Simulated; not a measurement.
# EuRe (CsCl type): response to moved atoms and strain

Aim: move atoms of EuRe (CsCl type) or strain its cell, and read the forces, the stress and the rise in energy. The start comes from a prototype table, not from a measured structure.

Method: DFT r²SCAN, scalar-relativistic, plane waves, PAW.

1 further run of the same task is left out (it didn't finish). Runs told in other sessions of the task aren't counted.

## Step 1: The structure to begin with

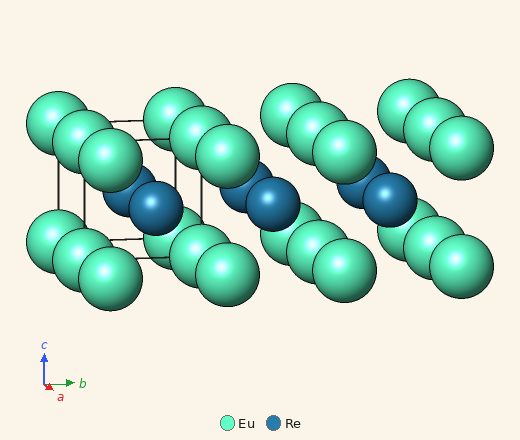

The starting structure, seen slightly off an axis (europium green, rhenium blue). 2×3×1 cells are drawn. Atoms on the faces are drawn again on the opposite ones.

As a file:

```xyz
2
Lattice="3.4869 0.0000 0.0000 0.0000 3.4869 0.0000 0.0000 0.0000 3.4869" Properties=species:S:1:pos:R:3 pbc="T T T"
Eu    0.0000    0.0000    0.0000
Re    1.7434    1.7434    1.7434
```

An earlier run at r²SCAN left this cell at 21.198 Å³/atom and -0.06 GPa (10×10×10 mesh).

The changes: atom 2 (Re) moved 0.2 Å along x; strain e1 = +0.01, atoms carried along; all atoms moved at random (σ = 0.03 Å), cell strained at random (1 %).

## Step 2: Atom 2 (Re) moved 0.2 Å along x

Contents of input.yaml:

```yaml
crystal:
  lattice:
    - [3.4868994337, 0.0, 0.0]
    - [0.0, 3.4868994337, 0.0]
    - [0.0, 0.0, 3.4868994337]
  atoms:
    - { symbol: Eu, position: [0.0, 0.0, 0.0], spin: 7.12 }
    - { symbol: Re, position: [0.5573575475, 0.5, 0.5] }
basis:
  ecutwfc: 500
  ecutrho_ratio: 4
kpoints:
  mp_grid: { grid: [10, 10, 10] }
hamiltonian:
  xc: r2scan
scf:
  occupations: { method: gaussian, width: 0.05 }
output:
  forces: true
  stress: true
  eigenvalues: true
  populations: true
  write_density: true
  write_potential: true
  elf: true
  volumetric_format: npy
magnetization:
  spin_polarized: true
checkpoint:
  read: start.run
  write: ck
  compress: false
  write_wavefunctions: false
  write_every: 100000
```

start.run holds the converged state of the cell before the atoms were moved.

Command:

```sh
> dft run input.yaml --threads 2 --pin off --max-ram 2662MiB --backend cpu --events-out ev --progress --plain --runs-dir out
```

Standard output (excerpt; [...] marks lines left out):

```text
Warning: checkpoint.read: the run can stay near the saved state's solution: 1 site(s) moved relative to the saved geometry (max |Δs| = 5.736e-2 fractional); the SCF starts from the saved state under `checkpoint.density_extrapolation: transplant`, in force with no word given. A run without [...]
Warning: RAYON_NUM_THREADS=2 ignored (pool sized by the plan → 2); use --threads N
Eu: projections on atomic orbitals take those of the free atom [Kr 4d10] 4f7 5s2 5p6 5d0 6s2, of charge +0.00 (hamiltonian.pseudopotentials.projection_atoms); the dataset's partial waves leave at most 1.0e-3 of an orbital's norm unspanned inside its sphere
[...]
Pseudopotentials: kind: paw
Pseudopotential: Eu, paw, valence charge 17, recommended cutoff 500 eV (meta_gga), Eu.paw
Pseudopotential: Re, paw, valence charge 15, recommended cutoff 500 eV (meta_gga), Re.paw
Functional definition: r2SCAN
[...]
Crystal: 2 atoms, lattice volume = 42.395 Å³
Basis set: ecut = 500 eV, 1045 PW (Γ), exchange–correlation on 108×108×108 points (64 copies of the dense FFT grid, shifted against one another)
Bands: 24, of which v1, the nominal top of the filled ones, is band 16 counted from 1 (15 counted from 0)
Symmetry: 8 space group operations
Space group: P4mm (ITA 99), of the structure as read, at distance tolerance 3.5e-5 Å
Magnetic group: BNS 99.163 (UNI 823), of the structure as read, at distance tolerance 3.5e-5 Å
k-points: 126 of 1000 (time reversal used)
[...]
Starting moments: Σ|m| = 7.12 μB on 1 of 2 sites; this step starts from the density that it was given
[...]
spin=Collinear: Kerker preconditioning applied to the charge; magnetization (m = ρ↑ − ρ↓) channel mixes plain (no charge-response kernel on spin).
[...]
SCF iter  12: F=-19658.732363 eV  HF=-19658.732362 eV  |F-HF|=1.40e-7  |Δ(HF+E_count)|=   5.77e-7  Δρ=1.26e-5 (↑1.26e-5 ↓1.21e-5)  dr2=9.91e-8  dr2_τ=2.90e-9  dr2_m=1.39e-8  M=5.071 μB ∫|m|=8.147 μB  ethr=3.13e-10  ⟨swp⟩=11.5  Hψ=41144  notcnv=0
[...]
this state was not tested for a lower state beside it, because the mixer in use, unlike msr1, does not test its closes by its own steps (another_mixer; see scf.mixing.algorithm and scf.lower_state_search)
SCF converged after 12 iterations
Magnetization: 5.0711 μB (18.5355 up, 13.4645 down)
Absolute magnetization: 8.1473 μB (∫|ρ↑−ρ↓|, with the PAW one-centre terms)
Spin contamination: 1.3757 ħ² per cell (⟨S²⟩ above its minimum at these occupations)
Per-site moments (μB) at R_I (Å): [(6.443811513864809, 1.1999050591086122), (-1.3907891352537562, 1.1999050591086122)]
Free energy (F): -19658.732363 eV
[...]
E sigma→0 (E₀):  -19658.730899 eV
Entropy (-TS):   -0.002927 eV (-1.463 meV/atom)
Fermi energy:    17.066974 eV
[...]
--- Forces (eV/Å), atoms counted from 1 ---
  atom   1  Eu     1.04625828    -0.00000000     0.00000000
  atom   2  Re    -1.04593480    -0.00000000     0.00000000
[...]
--- Stress (GPa, compression-positive) ---
       -0.235668       0.000000       0.000000
        0.000000       1.042785       0.000000
        0.000000       0.000000       1.042785
  P = ⅓ Tr σ = 0.6166 GPa (6.166 kbar)
--- Band table (eV; the first three rows and the last of 252) ---
[... band rows left out ...]
[...]
--- Löwdin populations: 2 sites ---
  site symbol       q [e]    m [muB]
     0     Eu     17.4667     6.7647
     1     Re     14.4741    -1.6977
  spilling = 0.001850 (of n_electrons = 32.000000)
```

It took 14 s on 2 threads of AMD EPYC 9R45 (Zen 5), shared host; peak memory 0.75 GiB.

In short: volume 21.198 Å³/atom, pressure 0.62 GPa, no gap, spin moments in the atoms' spheres Eu 6.44; Re -1.39 μB.

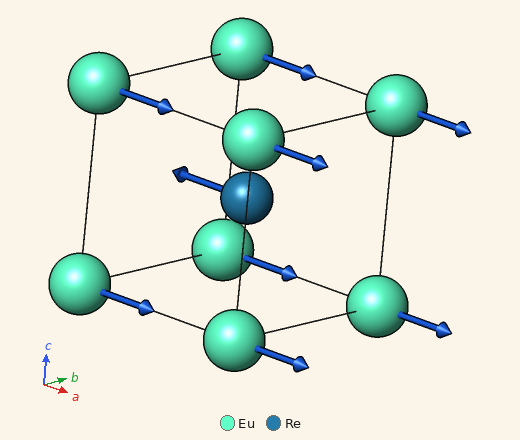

Forces on the atoms; the longest arrow is 1.05 eV/Å.

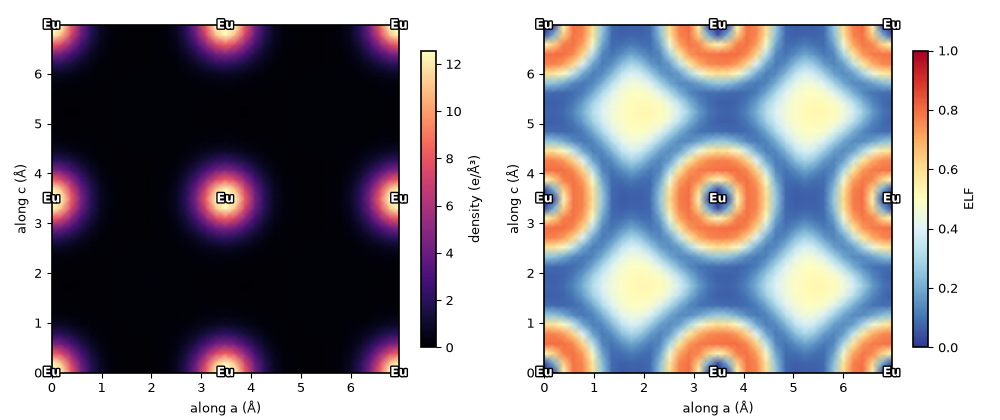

Density (left) and ELF (right) in a lattice plane of the grid's cell (edges 3.49 and 3.49 Å, at 0.000 of the third edge), which holds Eu. Only atoms in the plane are labelled; the density scale stops at 12.57 e/Å³. Both are smooth fields of the valence electrons: close to the nuclei they are not physical.

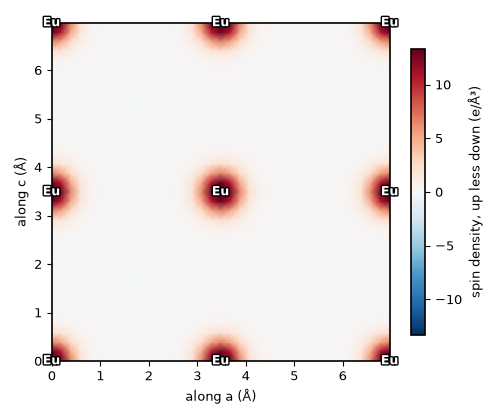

Spin density in a lattice plane of the grid's cell (edges 3.49 and 3.49 Å, at 0.000 of the third edge), which holds Eu.

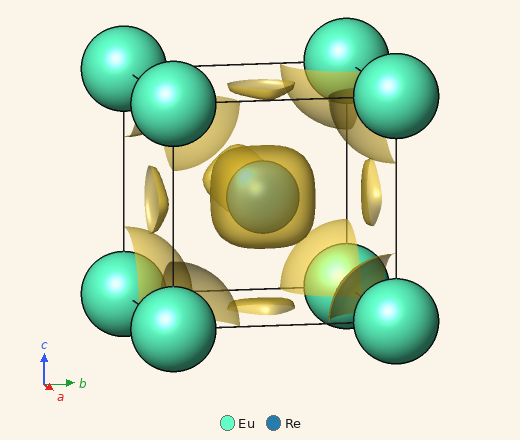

Surface of ELF = 0.47, drawn in one cell.

Maxima of ELF outside the ion cores: 0.53 between the atoms, 1.8 Å from Re.

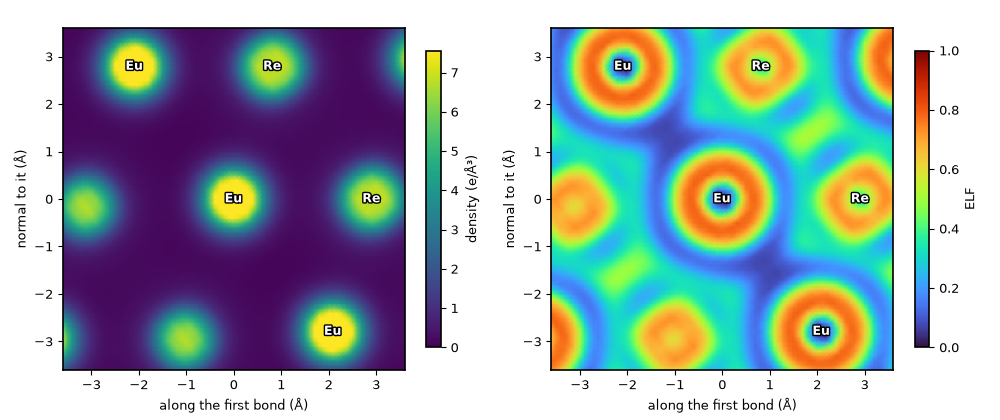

Density and ELF in the plane through atom 1 (Eu) and two of its nearest Re neighbours; the density scale stops at 7.56 e/Å³.

## Step 3: Strain e1 = +0.01, atoms carried along

Contents of input.yaml:

```yaml
crystal:
  lattice:
    - [3.521768428, 0.0, 0.0]
    - [0.0, 3.4868994337, 0.0]
    - [0.0, 0.0, 3.4868994337]
  atoms:
    - { symbol: Eu, position: [0.0, 0.0, 0.0], spin: 7.12 }
    - { symbol: Re, position: [0.5, 0.5, 0.5] }
basis:
  ecutwfc: 500
  ecutrho_ratio: 4
kpoints:
  mp_grid: { grid: [10, 10, 10] }
hamiltonian:
  xc: r2scan
scf:
  occupations: { method: gaussian, width: 0.05 }
output:
  forces: true
  stress: true
  eigenvalues: true
  populations: true
magnetization:
  spin_polarized: true
```

Command:

```sh
> dft run input.yaml --threads 2 --pin off --max-ram 2662MiB --backend cpu --events-out ev --progress --plain --runs-dir out
```

Standard output (excerpt; [...] marks lines left out):

```text
Warning: where an SCF of this run starts from atoms to list the orders of its open shells, Eu (site 0, from 0) starts with 6.32 μB on its 4f shell and 0.68 μB on its 5d shell, in the place of the 7.12 μB that the deck gives it: its open shells can hold no more by Hund's first rule. To [...]
Warning: RAYON_NUM_THREADS=2 ignored (pool sized by the plan → 2); use --threads N
Eu: projections on atomic orbitals take those of the free atom [Kr 4d10] 4f7 5s2 5p6 5d0 6s2, of charge +0.00 (hamiltonian.pseudopotentials.projection_atoms); the dataset's partial waves leave at most 1.0e-3 of an orbital's norm unspanned inside its sphere
[...]
[... 4 set-up lines as earlier in the session ...]
[...]
Crystal: 2 atoms, lattice volume = 42.819 Å³
[...]
SCF converged after 35 iterations
Magnetization: 5.0388 μB (18.5194 up, 13.4806 down)
Absolute magnetization: 8.2067 μB (∫|ρ↑−ρ↓|, with the PAW one-centre terms)
Spin contamination: 1.4209 ħ² per cell (⟨S²⟩ above its minimum at these occupations)
Per-site moments (μB) at R_I (Å): [(6.478726185018214, 1.249810131363153), (-1.4709445598424593, 1.249810131363153)]
Free energy (F): -19658.836590 eV
[...]
E sigma→0 (E₀):  -19658.835434 eV
Entropy (-TS):   -0.002312 eV (-1.156 meV/atom)
Fermi energy:    16.897503 eV
[...]
--- Forces (eV/Å), atoms counted from 1 ---
  atom   1  Eu     0.00000000     0.00000000     0.00000000
  atom   2  Re    -0.00000000    -0.00000000     0.00000000
[...]
--- Stress (GPa, compression-positive) ---
       -1.193110       0.000000       0.000000
        0.000000      -0.801996       0.000000
        0.000000       0.000000      -0.801996
  P = ⅓ Tr σ = -0.9324 GPa (-9.324 kbar)
--- Band table (eV; the first three rows and the last of 252) ---
[... band rows left out ...]
[...]
--- Löwdin populations: 2 sites ---
  site symbol       q [e]    m [muB]
     0     Eu     17.4558     6.7767
     1     Re     14.4827    -1.7422
  spilling = 0.001923 (of n_electrons = 32.000000)
```

It took 20 s on 2 threads of AMD EPYC 9R45 (Zen 5), shared host; peak memory 0.77 GiB.

Read off: volume 21.410 Å³/atom, pressure -0.93 GPa, no gap, spin moments in the atoms' spheres Eu 6.48; Re -1.47 μB.

## Step 4: All atoms moved at random (σ = 0.03 Å), cell strained at random (1 %)

Contents of input.yaml:

```yaml
crystal:
  lattice:
    - [3.4621967238, -0.0349984633, -0.0120675265]
    - [-0.0349984633, 3.4786924337, -0.0044421325]
    - [-0.0120675265, -0.0044421325, 3.450071155]
  atoms:
    - { symbol: Eu, position: [-0.0020537401, 0.0047526082, -6.27218e-05], spin: 7.12 }
    - { symbol: Re, position: [0.5020537401, 0.4952473918, 0.5000627218] }
basis:
  ecutwfc: 500
  ecutrho_ratio: 4
kpoints:
  mp_grid: { grid: [10, 10, 10] }
hamiltonian:
  xc: r2scan
scf:
  occupations: { method: gaussian, width: 0.05 }
output:
  forces: true
  stress: true
  eigenvalues: true
  populations: true
magnetization:
  spin_polarized: true
```

Command:

```sh
> dft run input.yaml --threads 2 --pin off --max-ram 2662MiB --backend cpu --events-out ev --progress --plain --runs-dir out
```

Standard output (excerpt; [...] marks lines left out):

```text
Warning: where an SCF of this run starts from atoms to list the orders of its open shells, Eu (site 0, from 0) starts with 6.32 μB on its 4f shell and 0.68 μB on its 5d shell, in the place of the 7.12 μB that the deck gives it: its open shells can hold no more by Hund's first rule. To [...]
Warning: RAYON_NUM_THREADS=2 ignored (pool sized by the plan → 2); use --threads N
Eu: projections on atomic orbitals take those of the free atom [Kr 4d10] 4f7 5s2 5p6 5d0 6s2, of charge +0.00 (hamiltonian.pseudopotentials.projection_atoms); the dataset's partial waves leave at most 1.0e-3 of an orbital's norm unspanned inside its sphere
[...]
[... 4 set-up lines as earlier in the session ...]
[...]
Crystal: 2 atoms, lattice volume = 41.548 Å³
[...]
SCF converged after 34 iterations
Magnetization: 5.0690 μB (18.5345 up, 13.4655 down)
Absolute magnetization: 8.1243 μB (∫|ρ↑−ρ↓|, with the PAW one-centre terms)
Spin contamination: 1.3633 ħ² per cell (⟨S²⟩ above its minimum at these occupations)
Per-site moments (μB) at R_I (Å): [(6.4459918349168595, 1.220782865347937), (-1.4009019981229138, 1.220782865347937)]
Free energy (F): -19658.827487 eV
[...]
E sigma→0 (E₀):  -19658.826149 eV
Entropy (-TS):   -0.002677 eV (-1.338 meV/atom)
Fermi energy:    17.493993 eV
[...]
--- Forces (eV/Å), atoms counted from 1 ---
  atom   1  Eu     0.07003559    -0.18030908     0.00275807
  atom   2  Re    -0.07000941     0.18032518    -0.00276097
[...]
--- Stress (GPa, compression-positive) ---
        1.847766       0.795850       0.254138
        0.795850       1.654803       0.080232
        0.254140       0.080234       2.038453
  P = ⅓ Tr σ = 1.8470 GPa (18.470 kbar)
--- Band table (eV; the first three rows and the last of 1008) ---
[... band rows left out ...]
[...]
--- Löwdin populations: 2 sites ---
  site symbol       q [e]    m [muB]
     0     Eu     17.4783     6.7499
     1     Re     14.4633    -1.6843
  spilling = 0.001827 (of n_electrons = 32.000000)
```

Wall time 2.1 min (2 threads of AMD EPYC 9R45 (Zen 5), shared host); peak memory 1.8 GiB.

This gives: volume 20.774 Å³/atom, pressure 1.85 GPa, a metal on this mesh, spin moments in the atoms' spheres Eu 6.45; Re -1.40 μB.

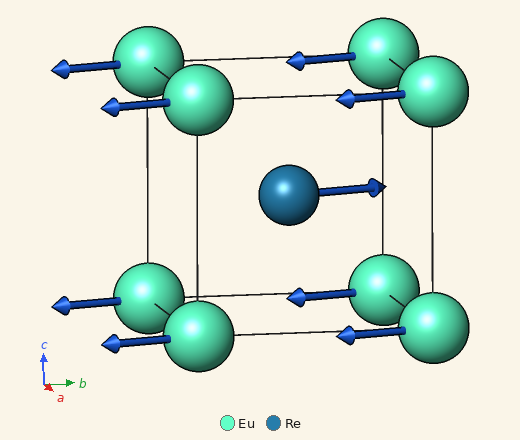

Forces on the atoms; the longest arrow is 0.19 eV/Å.

## Step 5: Results

| change | change of free energy (meV/atom) | largest force (eV/Å) | largest change of stress (GPa) |
| --- | --- | --- | --- |
| atom 2 (Re) moved 0.2 Å along x | 52.96 | 1.046 | 1.11 |
| strain e1 = +0.01, atoms carried along | 0.85 | 0.000 | 1.13 |
| all atoms moved at random (σ = 0.03 Å), cell strained at random (1 %) | 5.40 | 0.193 | 2.10 |

Moving atom 2 by 0.20 Å meets a restoring force of 1.046 eV/Å along the move, a force constant of about 5.2 eV/Å². The strain e1 = +0.01 changes that stress component by -1.13 GPa (compression positive), a ratio of 113 GPa; that is a secant over a finite strain with the atoms carried along, not the elastic constant. No change lowers the energy by more than 0.5 meV/atom; other distortions weren't tried. Spin–orbit coupling is left out, though the cell holds Re; in elements this heavy it can shift levels and gaps by tenths of an eV. No U acts on the 4f shell, so its levels can lie too near the Fermi level.
